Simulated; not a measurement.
## 1T-CdCl2 monolayer in a perpendicular field

What dipole does a perpendicular field induce in the 1T-CdCl2 monolayer, and does the gap follow? A positive field points along +c.

Main program and level: unnamed code; plane-wave DFT, PBE-D3(BJ), built-in PAW (set soft_1); PAW set soft_1.

## (1) Starting point

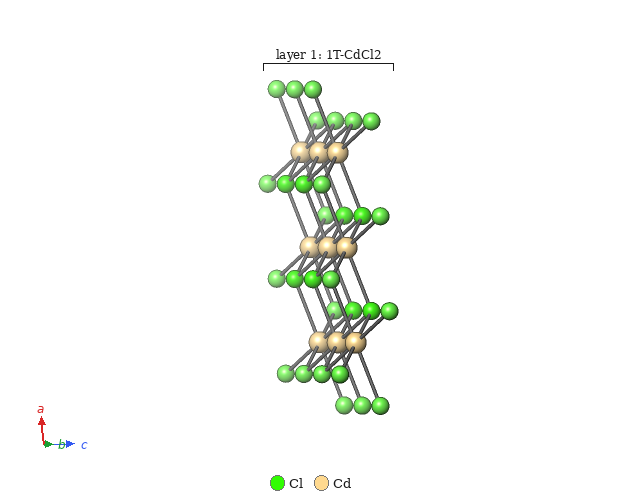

The starting structure, seen from the side, with the c axis across the page (chlorine green, cadmium orange). 2×2×1 cells are drawn. Some periodic images of atoms are drawn too.

The cell holds 3 atoms: 2 Cl and 1 Cd. Its edges and angles: a = 3.910 Å, b = 3.910 Å, c = 34.589 Å, α = 90.0°, β = 90.0°, γ = 120.0°. Vacuum lies along c.

## (2) Relaxation

The starting cell is a guess, so the in-plane lattice and the atoms are relaxed first, with the slab cut off from its images along the normal.

File input.yaml:

```yaml
crystal:
  lattice:
    - [3.91, 0.0, 0.0]
    - [-1.955, 3.3861593288, 0.0]
    - [0.0, 0.0, 34.5888543835]
  atoms:
    - { symbol: Cl, position: [0.6666666667, 0.3333333333, 0.4741411733] }
    - { symbol: Cd, position: [0.0, 0.0, 0.5] }
    - { symbol: Cl, position: [0.3333333333, 0.6666666667, 0.5258588267] }
  periodic: [true, true, false]
kpoints:
  mp_grid: { grid: [12, 12, 1] }
hamiltonian:
  xc: pbe
  dispersion: d3bj
  pseudopotentials: { kind: paw, paw: { folder: soft_1 } }
scf:
  occupations: { method: fermi_dirac, width: 0.05 }
  convergence: { dr2_threshold: 1.0e-09 }
relax:
  f_tol: 0.004
  max_steps: 90
  cell: {}
output:
  write_potential: true
  write_density: true
  volumetric_format: npy
```

Run with:

```console
> dft run input.yaml --threads 2 --pin off --max-ram 3072MiB --backend cpu --events-out ev --progress --plain --runs-dir out
```

Numbers of over 12 decimals in the logs are rounded to 6 here.

Output:

```text
Warning: relax.cell: scf.convergence.dr2_threshold = 1e-9 eV is looser than the 2.15862920333e-10 eV advised for a relaxation that steers and ends on the stress (1e-10 eV for each atom of the cell: 3, times the square of relax.cell.stress_2d_tol = 0.05 N/m over 11.8 Å (the atoms' height at the walk's start and 5 Å past either face), 4.241e-2 GPa, over a crystal's default 0.05). What an SCF threshold leaves in a stress goes as its square root, and in the free energy as the threshold itself, and one threshold admits the most on a small cell: [figures from the program's tests cut] Set scf.convergence.dr2_threshold to 2.15862920333e-10 eV or tighter. [rest of the remark cut]
Engine: dft, aarch64-unknown-linux-gnu
Pseudopotentials: kind: paw
Pseudopotential: Cl, paw, valence charge 7, recommended cutoff 420 eV (normal), soft_1/Cl.paw
Pseudopotential: Cd, paw, valence charge 20, recommended cutoff 420 eV (normal), soft_1/Cd.paw
Functional definition: PBE
  parameter kappa = 0.804
  parameter beta = 0.066725
  exchange = pbe_x(kappa = kappa, mu = beta*pi^2/3)
  correlation = pbe_c(beta = beta)
Crystal: 3 atoms, lattice volume = 457.952 Å³
Basis set: ecut = 420 eV, 9067 PW (Γ), exchange–correlation on 54×54×480 points (8 copies of the dense FFT grid, shifted against one another)
Bands: 21, of which v1, the nominal top of the filled ones, is band 17 counted from 1 (16 counted from 0)
Symmetry: 12 space group operations
Space group: P-3m1 (ITA 164), of the structure as read, at distance tolerance 7.7e-5 Å
k-points: 19 of 144
Non-local potential: Cl, projectors of the file, l = 0: 2, l = 1: 2, l = 2: 1
Non-local potential: Cd, projectors of the file, l = 0: 3, l = 1: 2, l = 2: 2, l = 3: 1
PAW form: soft (Blöchl's): semilocal exchange-correlation on the pseudo side does not see the compensation charge
PAW one-centre angular grid: Cl, 110 points (default); XC on 64 Gauss nodes
PAW one-centre angular grid: Cd, 590 points (default); XC on 64 Gauss nodes
Initial density: superposition of atomic densities (neutral atoms: chi_scale 0, normalization atom)
Initial wavefunctions: pseudopotential atomic-orbital guess
Functional: x = pbe(κ = 0.804, μ = 0.219515), c = pbe(β = 0.066725)
SCF iter   1: F=—  HF=-10416.076689 eV  |F-HF|=—  |Δ(HF+E_count)|=         —  Δρ=1.51e-2  dr2=1.80e0  ethr=3.10e-3  ⟨swp⟩=15.3  Hψ=3651  notcnv=0
preconditioner: auto → Resta (q_TF=auto, 1.769 Å⁻¹)  ε∞=1.5  [insulator: Δε(μ)=4.415 eV  Ē_g=12.800 eV  σ=0.050 eV  W_gap=1.00  n_scr=18 (ndim 8)  ℏωp=8.8 eV  f_vac=0.840  D(μ)=0.00/eV (n_scr^D=0)  ε∞_Penn≈1.5  vacuum switching on, ρ_ref=1.2e-2 e/Å³]
SCF iter   2: F=—  HF=-10415.444750 eV  |F-HF|=—  |Δ(HF+E_count)|=   6.32e-1  Δρ=6.31e-3  dr2=1.00e-1  ethr=3.10e-3  ⟨swp⟩=3.9  Hψ=1003  notcnv=0
SCF iter   3: F=—  HF=-10415.419162 eV  |F-HF|=—  |Δ(HF+E_count)|=   2.56e-2  Δρ=2.29e-3  dr2=1.93e-2  ethr=2.95e-4  ⟨swp⟩=3.1  Hψ=1205  notcnv=0
SCF iter   4: F=—  HF=-10415.417430 eV  |F-HF|=—  |Δ(HF+E_count)|=   1.73e-3  Δρ=7.84e-4  dr2=1.56e-3  ethr=5.69e-5  ⟨swp⟩=3.8  Hψ=958  notcnv=0
SCF iter   5: F=—  HF=-10415.417589 eV  |F-HF|=—  |Δ(HF+E_count)|=   1.59e-4  Δρ=1.21e-4  dr2=3.78e-5  ethr=4.60e-6  ⟨swp⟩=2.7  Hψ=764  notcnv=0
SCF iter   6: F=—  HF=-10415.417612 eV  |F-HF|=—  |Δ(HF+E_count)|=   2.24e-5  Δρ=1.35e-5  dr2=1.18e-6  ethr=1.11e-7  ⟨swp⟩=3.9  Hψ=976  notcnv=0
SCF iter   7: F=—  HF=-10415.417673 eV  |F-HF|=—  |Δ(HF+E_count)|=   6.17e-5  Δρ=4.95e-6  dr2=1.11e-7  ethr=3.48e-9  ⟨swp⟩=3.3  Hψ=866  notcnv=0
SCF iter   8: F=—  HF=-10415.417673 eV  |F-HF|=—  |Δ(HF+E_count)|=   2.33e-8  Δρ=1.46e-6  dr2=3.44e-9  ethr=3.27e-10  ⟨swp⟩=3.5  Hψ=837  notcnv=0
SCF iter   9: F=-10415.417673 eV  HF=-10415.417673 eV  |F-HF|=6.40e-10  |Δ(HF+E_count)|=   1.58e-8  Δρ=2.10e-7  dr2=1.49e-10  ethr=2.94e-12  ⟨swp⟩=12.7  Hψ=3451  notcnv=0
SCF 1 converged in 9 iterations: F = -10415.417673 eV  dr2 = 1.49e-10
  greatest PAW one-centre occupation: 1.000 electrons in one spin orbital (limit 2), on the Cd atom at site 1 (counted from 0), in its partial waves of l = 0
relax step   1: F+E_penalty+E_count = -10415.41767346 eV  Δ(F+E_penalty+E_count) = +0.000e0 eV  max|allowed force component| = 3.948e0 eV/Å  Δτ_max = 0.0000 Å  P = +13.508 N/m  Ω = 457.952 Å³  fix = [c, alpha, beta]  reactions: c +0.000 N/m  (9 SCF iters, accepted)
Crystal: 3 atoms, lattice volume = 465.846 Å³
Basis set: ecut = 420 eV, 9211 PW (Γ), exchange–correlation on 54×54×480 points (8 copies of the dense FFT grid, shifted against one another)
Initial density: handed on by an earlier stage of this run
Initial wavefunctions: those handed on with the density
iter 1 solved again at ethr=1.57e-4 eV; its pass at ethr=3.10e-3 eV (dr2=5.33e-2 eV) is discarded
SCF iter   1: F=—  HF=-10416.747218 eV  |F-HF|=—  |Δ(HF+E_count)|=         —  Δρ=3.00e-3  dr2=5.15e-2  ethr=1.57e-4  ⟨swp⟩=3.1  Hψ=3267  notcnv=0
preconditioner: auto → Resta (q_TF=auto, 1.764 Å⁻¹)  ε∞=1.5  [insulator: Δε(μ)=4.057 eV  Ē_g=12.618 eV  σ=0.050 eV  W_gap=1.00  n_scr=18 (ndim 8)  ℏωp=8.8 eV  f_vac=0.834  D(μ)=0.00/eV (n_scr^D=0)  ε∞_Penn≈1.5  vacuum switching on, ρ_ref=1.2e-2 e/Å³]
SCF iter   2: F=—  HF=-10416.733608 eV  |F-HF|=—  |Δ(HF+E_count)|=   1.36e-2  Δρ=1.39e-3  dr2=3.83e-3  ethr=1.51e-4  ⟨swp⟩=3.4  Hψ=692  notcnv=0
SCF iter   3: F=—  HF=-10416.734114 eV  |F-HF|=—  |Δ(HF+E_count)|=   5.06e-4  Δρ=5.17e-4  dr2=5.35e-4  ethr=1.13e-5  ⟨swp⟩=2.3  Hψ=666  notcnv=0
SCF iter   4: F=—  HF=-10416.734210 eV  |F-HF|=—  |Δ(HF+E_count)|=   9.54e-5  Δρ=2.12e-4  dr2=1.68e-4  ethr=1.57e-6  ⟨swp⟩=3.0  Hψ=851  notcnv=0
SCF iter   5: F=—  HF=-10416.734146 eV  |F-HF|=—  |Δ(HF+E_count)|=   6.38e-5  Δρ=4.49e-5  dr2=8.90e-6  ethr=4.94e-7  ⟨swp⟩=2.6  Hψ=751  notcnv=0
SCF iter   6: F=—  HF=-10416.734089 eV  |F-HF|=—  |Δ(HF+E_count)|=   5.74e-5  Δρ=1.31e-5  dr2=1.21e-6  ethr=2.62e-8  ⟨swp⟩=3.5  Hψ=920  notcnv=0
SCF iter   7: F=—  HF=-10416.734129 eV  |F-HF|=—  |Δ(HF+E_count)|=   3.99e-5  Δρ=5.21e-6  dr2=1.58e-7  ethr=3.56e-9  ⟨swp⟩=3.3  Hψ=755  notcnv=0
SCF iter   8: F=—  HF=-10416.734129 eV  |F-HF|=—  |Δ(HF+E_count)|=   1.49e-8  Δρ=1.21e-6  dr2=6.01e-9  ethr=4.65e-10  ⟨swp⟩=3.2  Hψ=730  notcnv=0
SCF iter   9: F=-10416.734129 eV  HF=-10416.734129 eV  |F-HF|=7.64e-10  |Δ(HF+E_count)|=  5.64e-11  Δρ=1.54e-7  dr2=1.59e-10  ethr=2.94e-12  ⟨swp⟩=12.4  Hψ=3293  notcnv=0
SCF 2 converged in 9 iterations: F = -10416.734129 eV  dr2 = 1.59e-10
[...]
SCF iter   2: F=—  HF=-10417.255855 eV  |F-HF|=—  |Δ(HF+E_count)|=   1.22e-2  Δρ=1.25e-3  dr2=3.87e-3  ethr=1.32e-4  ⟨swp⟩=3.3  Hψ=746  notcnv=0
SCF iter   3: F=—  HF=-10417.255620 eV  |F-HF|=—  |Δ(HF+E_count)|=   2.36e-4  Δρ=4.37e-4  dr2=4.73e-4  ethr=1.14e-5  ⟨swp⟩=2.4  Hψ=669  notcnv=0
SCF iter   4: F=—  HF=-10417.255659 eV  |F-HF|=—  |Δ(HF+E_count)|=   3.91e-5  Δρ=1.07e-4  dr2=4.33e-5  ethr=1.39e-6  ⟨swp⟩=3.0  Hψ=869  notcnv=0
SCF iter   5: F=—  HF=-10417.255699 eV  |F-HF|=—  |Δ(HF+E_count)|=   4.09e-5  Δρ=3.21e-5  dr2=2.64e-6  ethr=1.27e-7  ⟨swp⟩=2.7  Hψ=792  notcnv=0
SCF iter   6: F=—  HF=-10417.255749 eV  |F-HF|=—  |Δ(HF+E_count)|=   4.96e-5  Δρ=6.58e-6  dr2=1.44e-7  ethr=7.75e-9  ⟨swp⟩=3.4  Hψ=851  notcnv=0
SCF iter   7: F=—  HF=-10417.255749 eV  |F-HF|=—  |Δ(HF+E_count)|=   6.40e-8  Δρ=1.38e-6  dr2=6.38e-9  ethr=4.23e-10  ⟨swp⟩=3.2  Hψ=829  notcnv=0
SCF iter   8: F=-10417.255749 eV  HF=-10417.255749 eV  |F-HF|=9.82e-11  |Δ(HF+E_count)|=   6.47e-9  Δρ=3.36e-7  dr2=6.65e-10  ethr=2.94e-12  ⟨swp⟩=12.2  Hψ=3186  notcnv=0
SCF 3 converged in 8 iterations: F = -10417.255749 eV  dr2 = 6.65e-10
relax step   3: F+E_penalty+E_count = -10417.25574912 eV  Δ(F+E_penalty+E_count) = -5.216e-1 eV  max|allowed force component| = 7.161e-1 eV/Å  Δτ_max = 0.1948 Å  P = +1.047 N/m  Ω = 464.133 Å³  energy of the carried Pulay correction = -1.522e-4 eV  fix = [c, alpha, beta]  reactions: c +0.000 N/m  (8 SCF iters, accepted)
[...]
relax step   4: F+E_penalty+E_count = -10417.34663129 eV  Δ(F+E_penalty+E_count) = -9.088e-2 eV  max|allowed force component| = 1.333e-1 eV/Å  Δτ_max = 0.1620 Å  P = -0.868 N/m  Ω = 456.720 Å³  energy of the carried Pulay correction = +3.076e-5 eV  fix = [c, alpha, beta]  reactions: c -0.000 N/m  (9 SCF iters, accepted)
[...]
relax step   5: F+E_penalty+E_count = -10417.35330870 eV  Δ(F+E_penalty+E_count) = -6.677e-3 eV  max|allowed force component| = 2.869e-2 eV/Å  Δτ_max = 0.0102 Å  P = -0.453 N/m  Ω = 452.614 Å³  energy of the carried Pulay correction = +1.343e-4 eV  fix = [c, alpha, beta]  reactions: c -0.000 N/m  (7 SCF iters, accepted)
[...]
relax step   6: F+E_penalty+E_count = -10417.35647591 eV  Δ(F+E_penalty+E_count) = -3.167e-3 eV  max|allowed force component| = 2.377e-2 eV/Å  Δτ_max = 0.0059 Å  P = -0.034 N/m  Ω = 445.796 Å³  energy of the carried Pulay correction = +3.096e-4 eV  fix = [c, alpha, beta]  reactions: c -0.000 N/m  (6 SCF iters, accepted)
[...]
relax step   7: F+E_penalty+E_count = -10417.35678366 eV  Δ(F+E_penalty+E_count) = -3.077e-4 eV  max|allowed force component| = 8.175e-3 eV/Å  Δτ_max = 0.0068 Å  P = +0.009 N/m  Ω = 443.945 Å³  energy of the carried Pulay correction = +3.580e-4 eV  fix = [c, alpha, beta]  reactions: c +0.000 N/m  (6 SCF iters, accepted)
[...]
relax step   8: F+E_penalty+E_count = -10417.35680273 eV  Δ(F+E_penalty+E_count) = -1.908e-5 eV  max|allowed force component| = 7.268e-5 eV/Å  Δτ_max = 0.0019 Å  P = -0.002 N/m  Ω = 443.746 Å³  energy of the carried Pulay correction = +3.632e-4 eV  fix = [c, alpha, beta]  reactions: c -0.000 N/m  (5 SCF iters, accepted)
Initial wavefunctions: pseudopotential atomic-orbital guess (no wavefunctions were taken with the density)
iter 1 solved again at ethr=2.14e-6 eV; its pass at ethr=3.10e-3 eV (dr2=7.29e-4 eV) is discarded
SCF iter   1: F=—  HF=-10417.356401 eV  |F-HF|=—  |Δ(HF+E_count)|=         —  Δρ=1.99e-5  dr2=3.81e-7  ethr=2.14e-6  ⟨swp⟩=4.7  Hψ=5240  notcnv=0
eigensolver tolerance schedule: the retry pair's looser diagonalisation over-reported the residual by 1910.84 of it (diagonalisation noise at an unbounded share of the residual, at the tolerance the schedule requests for it); recorded, not acted on — ethr = c·dr2/N_el stays at c = 1.0e-1
preconditioner: auto → Resta (q_TF=auto, 1.778 Å⁻¹)  ε∞=1.5  [insulator: Δε(μ)=3.964 eV  Ē_g=12.434 eV  σ=0.050 eV  W_gap=1.00  n_scr=18 (ndim 8)  ℏωp=9.0 eV  f_vac=0.815  D(μ)=0.00/eV (n_scr^D=0)  ε∞_Penn≈1.5  vacuum switching on, ρ_ref=1.1e-2 e/Å³]
SCF iter   2: F=—  HF=-10417.356475 eV  |F-HF|=—  |Δ(HF+E_count)|=   7.43e-5  Δρ=9.59e-6  dr2=1.83e-7  ethr=1.12e-9  ⟨swp⟩=4.8  Hψ=1311  notcnv=0
SCF iter   3: F=—  HF=-10417.356475 eV  |F-HF|=—  |Δ(HF+E_count)|=   4.03e-8  Δρ=4.27e-6  dr2=1.40e-8  ethr=5.38e-10  ⟨swp⟩=2.4  Hψ=636  notcnv=0
SCF iter   4: F=-10417.356475 eV  HF=-10417.356475 eV  |F-HF|=4.07e-10  |Δ(HF+E_count)|=   2.41e-8  Δρ=5.17e-7  dr2=5.84e-10  ethr=2.94e-12  ⟨swp⟩=16.9  Hψ=4204  notcnv=0
SCF 9 converged in 4 iterations: F = -10417.356475 eV  dr2 = 5.84e-10
relax step   9: F+E_penalty+E_count = -10417.35647497 eV  Δ(F+E_penalty+E_count) = +3.278e-4 eV  max|allowed force component| = 5.439e-6 eV/Å  Δτ_max = 0.0000 Å  P = -0.004 N/m  Ω = 443.746 Å³  fix = [c, alpha, beta]  reactions: c -0.000 N/m  stress off target by 4.01e-3 N/m on what of the cell is left free  SCF on the basis re-selected at this cell (its energy is not comparable with the rows above)  (4 SCF iters)
basis re-selected at this cell: Δ(F+E_penalty+E_count) = +3.278e-4 eV, ΔP = -0.002 N/m vs the last step (what re-selecting the basis moved, of the pressure what is left beyond the Pulay correction that the steps carried, after the strain that the cell walked since its last selection, with what the two solves' SCF thresholds leave and, on support functions, any second-order correction that the steps lacked; it is no m [...]
SCF converged after 4 iterations
Free energy (F): -10417.356475 eV
Harris-Foulkes:  -10417.356475 eV  (|F-HF|=4.07e-10)
Internal energy: -10417.356475 eV  (E = F + TS)
E sigma→0 (E₀):  -10417.356475 eV
Fermi energy:    -5.931711 eV
--- Per-component energies (eV) ---
  E_band       = -966.800203
  E_kinetic    = 744.950405
  E_local      = -64735.232934  (includes V_loc(G=0)·N_el)
  E_nonlocal   = 184.766311
  E_hartree    = 31916.122722
  E_xc         = -370.665081
  E_vxc        = -427.926887  (∫ρ·V_xc dr)
  E_paw        = -5419.194690  (= ΣΔE_a)
  E_vpaw       = -565.601771  (= ΣTr[D̂ρ^β])
  E_aug_tail   = 0.000539  (compensation charges beyond the density's cutoff)
  E_ewald      = 27262.424816
  E_disp       = -0.528563  (pairwise vdW)
  E_smearing   = -0.000000  (= −TS)
  E_closure    = 0.000000  (closes the sum)
  Σ components = -10417.356475   (vs F -10417.356475, Δ=0.00e0)
--- Forces (eV/Å), atoms counted from 1 ---
  atom   1  Cl     0.00000000    -0.00000000    -0.00000544
  atom   2  Cd     0.00000000     0.00000000     0.00000000
  atom   3  Cl    -0.00000000     0.00000000     0.00000544
  max |Σ_I F_I| component: 9.25e-18 eV/Å
--- 2D stress c σ (N/m, compression-positive) ---
       -0.004013       0.000000      -0.000000
        0.000000      -0.004013      -0.000000
       -0.000000      -0.000000      -0.000000
  P = ½ c Tr σ = -0.0040 N/m
--- Band table (eV; the first three rows and the last of 19) ---
  k-point 0: bands = [... 13 lower, -8.5269, -8.5269, -7.9899, -7.9899, -4.0259, -1.7214 (-1.7214°), -0.2813, -0.2269]
  k-point 1: bands = [... 13 lower, -8.6082, -8.5791, -8.1394, -7.9995, -3.8390, -1.4861 (-1.4861°), -0.1957, -0.1876]
  k-point 2: bands = [... 13 lower, -8.7256, -8.5768, -8.4466, -8.0191, -3.4205, -0.9681 (-0.9681°), -0.1382, 0.0631]
  k-point 18: bands = [... 13 lower, -9.9567, -9.6588, -8.2824, -8.2824, -2.6475, 0.5256, 0.5256, 1.7668]
  ° read free of the cell's end (the report's vacuum.weakly_bound_levels)
--- Relaxed structure (8 steps of the walk, 8 accepted, 1 SCFs on fresh bases) ---
  F+E_penalty+E_count = -10417.35647497 eV   max|allowed force component| = 5.439e-6 eV/Å   (the final SCF, on the basis selected at the relaxed cell)
  cell:  # Å, volume = 443.7456 Å³
    - [3.848873, 0, 0]
    - [-1.924437, 3.333222, 0]
    - [0, 0, 34.5888543835]
  atoms:
    - { symbol: Cl, position: [0.666667, 0.333333, 0.457920] }
    - { symbol: Cd, position: [0, 0, 0.5] }
    - { symbol: Cl, position: [0.333333, 0.666667, 0.542080] }
```

Run time: 74 s. Hardware: 2 threads of Arm Neoverse N1, shared host; peak memory 0.66 GiB.

Step by step:

| step | energy less that of the first step (eV) | largest force component (eV/Å) | volume (Å³) |
| --- | --- | --- | --- |
| 1 | 0.0000 | 3.9479 | 457.95 |
| 2 | -1.3165 | 2.0484 | 465.85 |
| 3 | -1.8381 | 0.7161 | 464.13 |
| 4 | -1.9290 | 0.1333 | 456.72 |
| 5 | -1.9356 | 0.0287 | 452.61 |
| 6 | -1.9388 | 0.0238 | 445.80 |
| 7 | -1.9391 | 0.0082 | 443.94 |
| 8 | -1.9391 | 0.0001 | 443.75 |
| 9* | -1.9388 | 0.0000 | 443.75 |

Relaxation steps marked * repeat the geometry before them on a plane-wave basis chosen anew for their cell, so energy and pressure can jump there.

The run keeps the 12 symmetry operations that it works with, so distortions that break them were not tested.

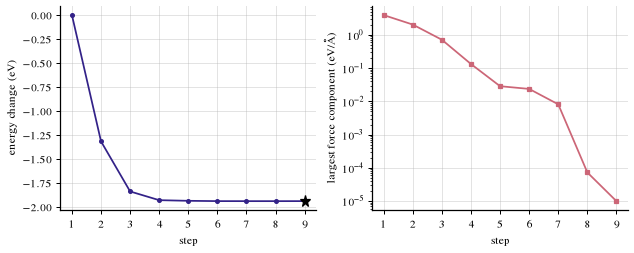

Energy and largest force along the relaxation. Stars mark steps on a basis chosen anew.

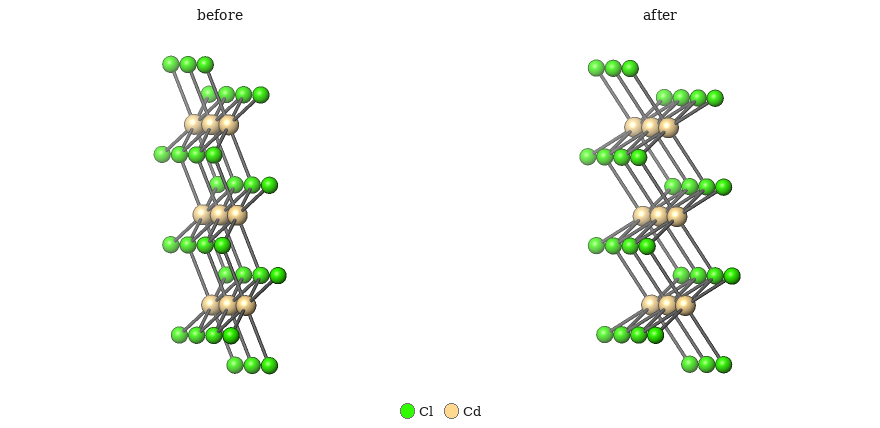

Before and after, at one scale.

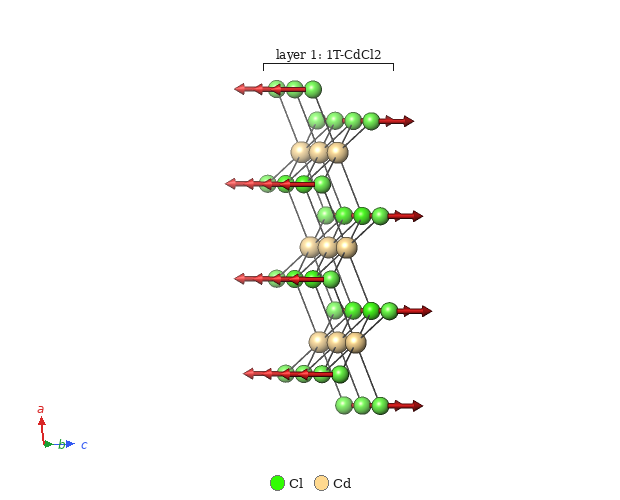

Displacements in the relaxation, exaggerated, measured against the changing cell; the longest in the cell stands for 0.56 Å. 2×2×1 cells are drawn. Some periodic images of atoms are drawn too.

| cell as run | before | after | change |
| --- | --- | --- | --- |
| a (Å) | 3.910 | 3.849 | -1.6 % |
| b (Å) | 3.910 | 3.849 | -1.6 % |

The atoms that moved most (Å, along periodic axes as changes of fractional coordinates times the final cell, across vacuum about the mean position):

```csv
atom,dx,dy,dz,length
Cl1,0.000,0.000,-0.561,0.561
Cl3,0.000,0.000,0.561,0.561
```

Final coordinates:

```xyz
3
Lattice="3.8489 0.0000 0.0000 -1.9244 3.3332 0.0000 0.0000 0.0000 34.5889" Properties=species:S:1:pos:R:3
Cl    1.9244    1.1111   15.8389
Cd    0.0000    0.0000   17.2944
Cl    0.0000    2.2221   18.7499
```

This step gave:

- gap on the k-mesh: 3.964 eV

The lattice constant a goes from 3.910 to 3.849 Å.

(Part 1 of 2 ends here.)

[Logs are printed without paths, hosts, clocks, repeated set-up lines and the standing remarks that a program may print on its own settings, such as how far it seeks lower states.]

[Hosts, paths, dates, database ids (printed as entryN), source tags and the programs' standing remarks are cut or masked in the printed files.]

[Maps of the electrostatic potential energy from the program leave out the sawtooth potential of an applied field or a dipole correction, so their vacuum need not be flat; planar profiles and work functions include it.]
